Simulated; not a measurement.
# GaSn (built on the sites of a database entry of AlSn): the cell at rest

Wanted: the relaxed cell of GaSn (built on the sites of a database entry of AlSn).

Program: an electronic-structure code. Level of theory: DFT PBEsol, scalar-relativistic, plane waves, norm-conserving pseudopotentials. Results are calculated unless marked as measured.

The structure was built from a prototype and need not be the compound's stable phase.

### Step 1. The starting structure

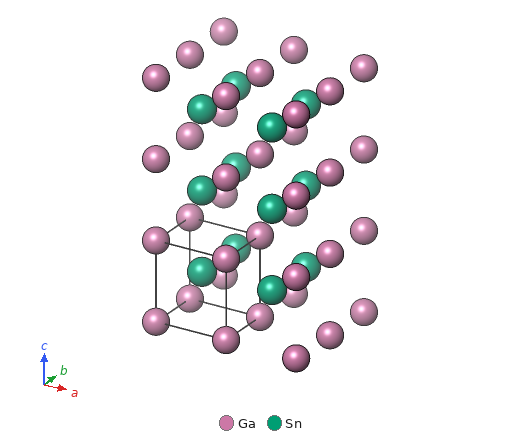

The cell as given, slightly off an axis (gallium pink, tin teal). 2×2×3 cells are drawn. Some periodic images of atoms are drawn too.

### Step 2. A coarse first look

First a cheap look: the gap decides the mesh and the occupations, the pressure tells how far the cell has to move.

The input, input.yaml:

```yaml
crystal:
  lattice:
    - [4.20919, 0.0, 0.0]
    - [-2.10459, 3.64526, 0.0]
    - [0.0, 0.0, 3.31558]
  atoms:
    - { symbol: Ga, position: [0.0, 0.0, 0.0] }
    - { symbol: Sn, position: [0.33333333, 0.66666667, 0.5] }
kpoints:
  mp_grid: { grid: [6, 6, 6] }
hamiltonian:
  xc: pbesol
  pseudopotentials: { kind: nc }
scf:
  occupations: { method: gaussian, width: 0.1 }
output:
  forces: true
  stress: true
  eigenvalues: true
```

Run with:

```bash
dft run input.yaml --threads 8 --pin off --max-ram 14336MiB --backend cpu --events-out ev --progress --plain --runs-dir out
```

Numbers of over 12 decimals in the logs are rounded to 6 here.

Output:

```text
Engine: dft, aarch64-unknown-linux-gnu
Pseudopotentials: kind: nc
Pseudopotential: Ga, nc, valence charge 13, recommended cutoff 1088.45545 eV (normal), Ga.nc.paw (PseudoDojo's, or run here from an input of PseudoDojo's: the run reads no file of this project's for it)
[...]
--- Band table (eV; the first three rows and the last of 28) ---
  k-point 0: bands = [... 10 lower, -1.3405, 8.9272, 9.3356, 9.3356, 11.9231, 12.8438, 12.8438, 15.4162]
  k-point 1: bands = [... 10 lower, -0.9468, 8.0457, 9.7541, 9.7541, 10.4035, 13.1103, 13.1103, 15.7893]
  k-point 2: bands = [... 10 lower, 0.2434, 5.0330, 10.9454, 10.9454, 10.9892, 13.5793, 13.5793, 15.2501]
  k-point 27: bands = [... 10 lower, 4.1774, 5.2839, 5.9011, 6.3695, 9.0143, 9.6205, 17.2030, 17.3435]
[key lines of the parts left out:]
SCF converged after 6 iterations
Free energy (F): -4217.792748 eV
Fermi energy:    9.479291 eV
P = ⅓ Tr σ = -1.8963 GPa (-18.963 kbar)
```

Elapsed: 0.92 s, on 8 threads of Arm Neoverse V1, shared host; peak memory 0.45 GiB; 6.6 s of CPU time.

This step gave:

| Item | Value |
| --- | --- |
| pressure | -1.896 GPa |
| volume per atom | 25.44 Å³ |
| gap on the k-mesh | 0 eV |

The coarse mesh shows no gap and a pressure of -1.9 GPa.

### Step 3. Bringing the structure to rest

Harmonic phonons are second derivatives at a point where the forces vanish, and they are wanted at zero stress, so atoms and cell are relaxed first.

Edit input.yaml of step 2 so:

```diff
@@ -9,3 +9,3 @@
 kpoints:
-  mp_grid: { grid: [6, 6, 6] }
+  mp_grid: { grid: [9, 9, 10] }
 hamiltonian:
@@ -19 +19,6 @@
   eigenvalues: true
+relax:
+  adjacent_minimum: "off"
+  f_tol: 0.005
+  max_steps: 80
+  cell: { stress_tol: 0.05 }
```

Output:

```text
[...]
Crystal: 2 atoms, lattice volume = 50.873 Å³
Basis set: ecut = 1088.45545 eV, 4169 PW (Γ), exchange–correlation on 96×96×72 points (8 copies of the dense FFT grid, shifted against one another)
Bands: 18, of which v1, the nominal top of the filled ones, is band 14 counted from 1 (13 counted from 0)
Symmetry: 12 space group operations
[...]
k-points: 72 of 810 (time reversal used)
[...]
SCF iter   1: F=—  HF=-4217.934576 eV  |F-HF|=—  |Δ(HF+E_count)|=         —  Δρ=1.79e-2  dr2=2.30e-1  ethr=3.10e-3  ⟨swp⟩=5.0  Hψ=5833  notcnv=0
[...]
SCF iter   7: F=-4217.857584 eV  HF=-4217.857584 eV  |F-HF|=9.44e-10  |Δ(HF+E_count)|=   7.52e-8  Δρ=2.31e-6  dr2=3.72e-9  ethr=3.70e-10  ⟨swp⟩=6.6  Hψ=5694  notcnv=0
SCF 1 converged in 7 iterations: F = -4217.857584 eV  dr2 = 3.72e-9
relax step   1: F+E_penalty+E_count = -4217.85758361 eV  Δ(F+E_penalty+E_count) = +0.000e0 eV  max|allowed force component| = 1.850e-17 eV/Å  Δτ_max = 0.0000 Å  P = -2.116 GPa  Ω = 50.873 Å³  (7 SCF iters, dr2 threshold 1.00e-7 eV, accepted)
Crystal: 2 atoms, lattice volume = 48.119 Å³
Basis set: ecut = 1088.45545 eV, 3917 PW (Γ), exchange–correlation on 96×96×72 points (8 copies of the dense FFT grid, shifted against one another)
[...]
iter 1 solved again at ethr=5.14e-6 eV; its pass at ethr=3.10e-3 eV (dr2=1.39e-3 eV) is discarded
[...]
SCF iter   5: F=-4217.872591 eV  HF=-4217.872592 eV  |F-HF|=2.70e-9  |Δ(HF+E_count)|=   7.99e-8  Δρ=1.04e-5  dr2=2.88e-8  ethr=7.41e-10  ⟨swp⟩=5.7  Hψ=5635  notcnv=0
SCF 2 converged in 5 iterations: F = -4217.872591 eV  dr2 = 2.88e-8
relax step   2: F+E_penalty+E_count = -4217.87259150 eV  Δ(F+E_penalty+E_count) = -1.501e-2 eV  max|allowed force component| = 1.018e-16 eV/Å  Δτ_max = 0.0000 Å  P = +0.757 GPa  Ω = 48.119 Å³  energy of the carried Pulay correction = +4.991e-4 eV  (5 SCF iters, dr2 threshold 2.00e-7 eV, accepted)
Crystal: 2 atoms, lattice volume = 48.754 Å³
Basis set: ecut = 1088.45545 eV, 3977 PW (Γ), exchange–correlation on 96×96×72 points (8 copies of the dense FFT grid, shifted against one another)
[...]
SCF iter   4: F=-4217.874131 eV  HF=-4217.874131 eV  |F-HF|=1.08e-8  |Δ(HF+E_count)|=   9.30e-8  Δρ=1.30e-5  dr2=5.71e-8  ethr=7.41e-10  ⟨swp⟩=5.4  Hψ=5981  notcnv=0
SCF 3 converged in 4 iterations: F = -4217.874131 eV  dr2 = 5.71e-8
relax step   3: F+E_penalty+E_count = -4217.87413115 eV  Δ(F+E_penalty+E_count) = -1.540e-3 eV  max|allowed force component| = 4.626e-17 eV/Å  Δτ_max = 0.0000 Å  P = -0.115 GPa  Ω = 48.754 Å³  energy of the carried Pulay correction = +3.814e-4 eV  (4 SCF iters, dr2 threshold 2.00e-7 eV, accepted)
[...]
relax step   4: F+E_penalty+E_count = -4217.87430017 eV  Δ(F+E_penalty+E_count) = -1.690e-4 eV  max|allowed force component| = 3.701e-17 eV/Å  Δτ_max = 0.0000 Å  P = -0.016 GPa  Ω = 48.705 Å³  energy of the carried Pulay correction = +3.905e-4 eV  (3 SCF iters, dr2 threshold 2.00e-7 eV, accepted)
[...]
relax step   5: F+E_penalty+E_count = -4217.87404624 eV  Δ(F+E_penalty+E_count) = +2.539e-4 eV  max|allowed force component| = 8.327e-17 eV/Å  Δτ_max = 0.0000 Å  P = -0.033 GPa  Ω = 48.705 Å³  stress off target by 5.17e-2 GPa  SCF on the basis re-selected at this cell (its energy is not comparable with the rows above)  (4 SCF iters)
[...]
relax step   6: F+E_penalty+E_count = -4217.87405449 eV  Δ(F+E_penalty+E_count) = -8.251e-6 eV  max|allowed force component| = 1.110e-16 eV/Å  Δτ_max = 0.0000 Å  P = -0.001 GPa  Ω = 48.678 Å³  energy of the carried Pulay correction = +5.075e-6 eV  (3 SCF iters, dr2 threshold 6.68e-9 eV, accepted)
[...]
SCF iter   1: F=—  HF=-4217.874063 eV  |F-HF|=—  |Δ(HF+E_count)|=         —  Δρ=2.05e-6  dr2=1.00e-9  ethr=4.51e-8  ⟨swp⟩=3.2  Hψ=9936  notcnv=0
eigensolver tolerance schedule: the retry pair's looser diagonalisation over-reported the residual by 12128.78 of it (diagonalisation noise at 0.21 of the residual, at the tolerance the schedule requests for it); recorded, not acted on — ethr = c·dr2/N_el stays at c = 1.0e-1
SCF iter   2: F=—  HF=-4217.874050 eV  |F-HF|=—  |Δ(HF+E_count)|=   1.23e-5  Δρ=8.30e-7  dr2=1.82e-10  ethr=3.72e-12  ⟨swp⟩=3.1  Hψ=3181  notcnv=0
SCF iter   3: F=-4217.874050 eV  HF=-4217.874050 eV  |F-HF|=9.09e-13  |Δ(HF+E_count)|=  4.27e-11  Δρ=2.65e-7  dr2=1.17e-11  ethr=1.00e-12  ⟨swp⟩=5.6  Hψ=6933  notcnv=0
SCF 7 converged in 3 iterations: F = -4217.874050 eV  dr2 = 1.17e-11
relax step   7: F+E_penalty+E_count = -4217.87405035 eV  Δ(F+E_penalty+E_count) = +4.137e-6 eV  max|allowed force component| = 1.018e-16 eV/Å  Δτ_max = 0.0000 Å  P = -0.001 GPa  Ω = 48.678 Å³  stress off target by 8.80e-4 GPa  SCF on the basis re-selected at this cell (its energy is not comparable with the rows above)  (3 SCF iters)
[...]
SCF converged after 3 iterations
Free energy (F): -4217.874050 eV
[...]
Internal energy: -4217.870583 eV  (E = F + TS)
E sigma→0 (E₀):  -4217.872317 eV
Entropy (-TS):   -0.003467 eV (-1.734 meV/atom)
Fermi energy:    10.050496 eV
[...]
--- Stress (GPa, compression-positive) ---
       -0.000880       0.000000       0.000000
        0.000000      -0.000880       0.000000
        0.000000       0.000000      -0.000690
  P = ⅓ Tr σ = -0.0008 GPa (-0.008 kbar)
--- Band table (eV; the first three rows and the last of 72) ---
  k-point 0: bands = [... 10 lower, -1.0510, 9.7429, 9.8687, 9.8687, 12.7270, 13.4542, 13.4542, 16.0480]
  k-point 1: bands = [... 10 lower, -0.9034, 9.5689, 10.0289, 10.0289, 11.6148, 13.5606, 13.5606, 16.1904]
  k-point 2: bands = [... 10 lower, -0.4578, 8.2687, 10.5011, 10.5011, 11.0237, 13.8536, 13.8536, 16.5486]
  k-point 71: bands = [... 10 lower, 4.8666, 5.9049, 6.3253, 6.8085, 9.5816, 10.1644, 18.0044, 18.2179]
--- Relaxed structure (5 steps of the walk, 5 accepted, 2 SCFs on fresh bases) ---
  F+E_penalty+E_count = -4217.87405035 eV   max|allowed force component| = 1.018e-16 eV/Å   (the final SCF, on the basis selected at the relaxed cell)
  cell:  # Å, volume = 48.6776 Å³
    - [4.157854, -2.8515459214548014e-6, 0.0]
    - [-2.078924, 3.600808, 0.0]
    - [0.0, 0.0, 3.251321]
  atoms:
    - { symbol: Ga, position: [-1.8503717008154222e-17, -9.251858607474689e-18, 0.0] }
    - { symbol: Sn, position: [0.333333, 0.666667, 0.5] }
```

Elapsed: 17 s, on 8 threads; peak memory 0.61 GiB; 2.2 min of CPU time.

Step by step:

```
step  energy less that of the first step (eV)  largest force component (eV/Å)  pressure (GPa)  volume (Å³)
   1                                   0.0000                          0.0000           -2.12        50.87
   2                                  -0.0150                          0.0000            0.76        48.12
   3                                  -0.0165                          0.0000           -0.12        48.75
   4                                  -0.0167                          0.0000           -0.02        48.70
  5*                                  -0.0165                          0.0000           -0.03        48.70
   6                                  -0.0165                          0.0000            0.00        48.68
  7*                                  -0.0165                          0.0000            0.00        48.68
```

Relaxation steps marked * repeat the geometry before them on a plane-wave basis chosen anew for their cell, so energy and pressure can jump there.

Forces are held to the 12 operations that the run works with; a distortion that breaks them can't arise in this run.

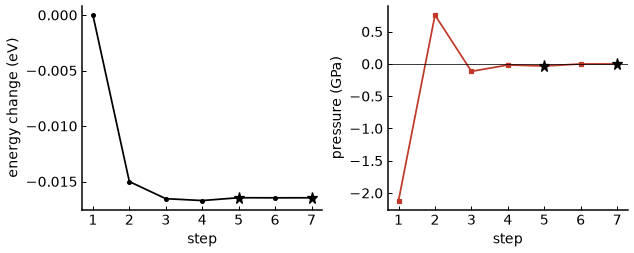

Energy and pressure along the relaxation. Stars mark steps on a basis chosen anew.

```
conventional cell, symmetrised  before  after  change
                         a (Å)   4.209  4.158  -1.2 %
                         b (Å)   4.209  4.158  -1.2 %
                         c (Å)   3.316  3.251  -1.9 %
              volume (Å³/atom)   25.44  24.34  -4.3 %
```

The relaxed structure:

```xyz
2
Lattice="4.1579 0.0000 0.0000 -2.0789 3.6008 0.0000 0.0000 0.0000 3.2513" Properties=species:S:1:pos:R:3 pbc="T T T"
Ga    0.0000    0.0000    0.0000
Sn    0.0000    2.4005    1.6257
```

This step gave:

| Quantity | Value |
| --- | --- |
| pressure | -8.17e-4 GPa |
| volume per atom | 24.34 Å³ |

In this step the volume went from 25.44 to 24.34 Å³/atom.

### Step 4. Tight relaxation

Phonons need a cell at rest on their own settings, so the relaxation is repeated with tight tolerances on forces and stress, using the mesh and the filling of the phonon run that follows.

input.yaml, the sections that differ from step 3:

```yaml
crystal:
  lattice:
    - [4.1578536332, -2.8515e-06, 0.0]
    - [-2.0789243471, 3.6008082973, 0.0]
    - [0.0, 0.0, 3.2513211633]
  atoms:
    - { symbol: Ga, position: [0.0, 0.0, 0.0] }
    - { symbol: Sn, position: [0.3333333333, 0.6666666667, 0.5] }
kpoints:
  mp_grid: { grid: [10, 10, 12] }
scf:
  occupations: { method: methfessel_paxton, width: 0.15 }
relax:
  adjacent_minimum: "off"
  f_tol: 0.001
  max_steps: 60
  cell: { stress_tol: 0.01 }
# hamiltonian, output: as in step 3
```

Output:

```text
[...]
Crystal: 2 atoms, lattice volume = 48.678 Å³
Basis set: ecut = 1088.45545 eV, 3977 PW (Γ), exchange–correlation on 90×90×72 points (8 copies of the dense FFT grid, shifted against one another)
Bands: 18, of which v1, the nominal top of the filled ones, is band 14 counted from 1 (13 counted from 0)
[... 1 set-up line as in the run before ...]
[...]
--- Relaxed structure (10 steps of the walk, 7 accepted, 2 SCFs on fresh bases) ---
[...]
cell:  # Å, volume = 48.4797 Å³
    - [4.082126, -2.799581362495342e-6, 0]
    - [-2.041061, 3.535226, 1.0004381350882e-18]
    - [0, 9.033376432752085e-19, 3.359357]
  atoms:
    - { symbol: Ga, position: [0, -2.7755575615628914e-17, 0] }
    - { symbol: Sn, position: [0.333333, 0.666667, 0.500000] }
[key lines of the parts left out:]
SCF converged after 4 iterations
Free energy (F): -4217.874393 eV
Fermi energy:    10.038937 eV
P = ⅓ Tr σ = 0.0010 GPa (0.010 kbar)
```

Elapsed: 39 s, on 8 threads; peak memory 0.63 GiB.

Step by step:

```
step  energy less that of the first step (eV)  largest force component (eV/Å)  pressure (GPa)  volume (Å³)
   1                                   0.0000                          0.0000            0.25        48.68
   2                                  -0.0020                          0.0000           -0.14        48.93
   3                                  -0.0002                          0.0000           -0.95        49.01
   4                                  -0.0096                          0.0000           -0.22        48.76
   5                                  -0.0029                          0.0000           -0.18        48.30
   6                                  -0.0089                          0.0000           -0.04        48.36
   7                                  -0.0104                          0.0000           -0.06        48.51
   8                                  -0.0104                          0.0000           -0.02        48.49
   9                                  -0.0104                          0.0000            0.00        48.47
 10*                                  -0.0107                          0.0000            0.02        48.47
  11                                  -0.0107                          0.0000            0.00        48.48
 12*                                  -0.0107                          0.0000            0.00        48.48
```

Relaxation steps marked * repeat the geometry before them on a plane-wave basis chosen anew for their cell, so energy and pressure can jump there. Relaxation steps 3, 5, 6 were tried and not accepted.

Forces are held to the 12 operations that the run works with; a distortion that breaks them can't arise in this run.

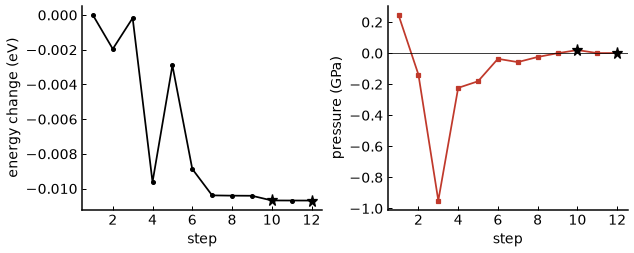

Energy and pressure along the relaxation. Stars mark steps on a basis chosen anew.

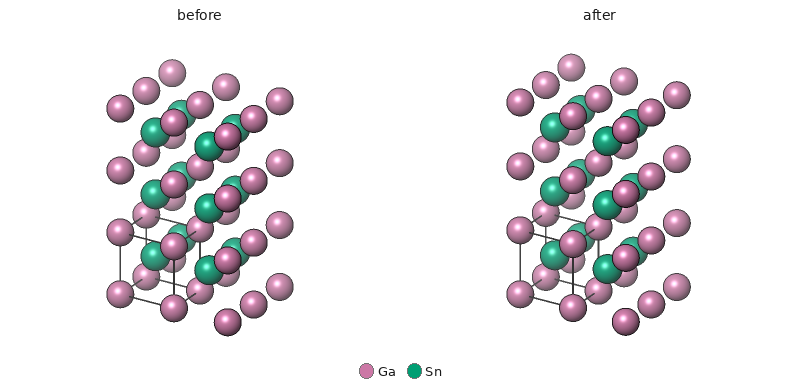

The structure before and after the relaxation, drawn at the same scale.

```
conventional cell, symmetrised  before  after  change
                         a (Å)   4.158  4.082  -1.8 %
                         b (Å)   4.158  4.082  -1.8 %
                         c (Å)   3.251  3.359  +3.3 %
              volume (Å³/atom)   24.34  24.24  -0.4 %
```

Final coordinates:

```xyz
2
Lattice="4.0821 0.0000 0.0000 -2.0411 3.5352 0.0000 0.0000 0.0000 3.3594" Properties=species:S:1:pos:R:3 pbc="T T T"
Ga    0.0000    0.0000    0.0000
Sn    0.0000    2.3568    1.6797
```

Numbers from this step:

* pressure: 9.53e-4 GPa
* volume per atom: 24.24 Å³

The forces vanish by symmetry and the pressure is 0.001 GPa, within the tolerances set. The cell now holds 24.24 Å³/atom.

### Step 5. Summary of results

- space group after relaxation (within 0.01 Å): P-6m2
- lattice constant a: 4.082 Å
- lattice constant b: 4.082 Å
- lattice constant c: 3.359 Å
- volume per atom: 24.2 Å³

The forces vanish by symmetry and the pressure is 0.001 GPa, within the tolerances set. The cell now holds 24.24 Å³/atom. The relaxation keeps the symmetry of its start, so it says nothing on stability against lower symmetry. The runs are without spin polarisation, although the cell has an odd electron count. Spin-orbit coupling is left out, which can matter for the heavy elements here. The starting cell was built on a prototype and not taken from a measurement, so the phase need not exist.

[Logs are printed without paths, hosts, clocks, repeated set-up lines and the standing remarks that a program may print on its own settings, such as how far it seeks lower states.]

[Hosts, paths, dates, database ids (printed as entryN), source tags and the programs' standing remarks are cut or masked in the printed files.]
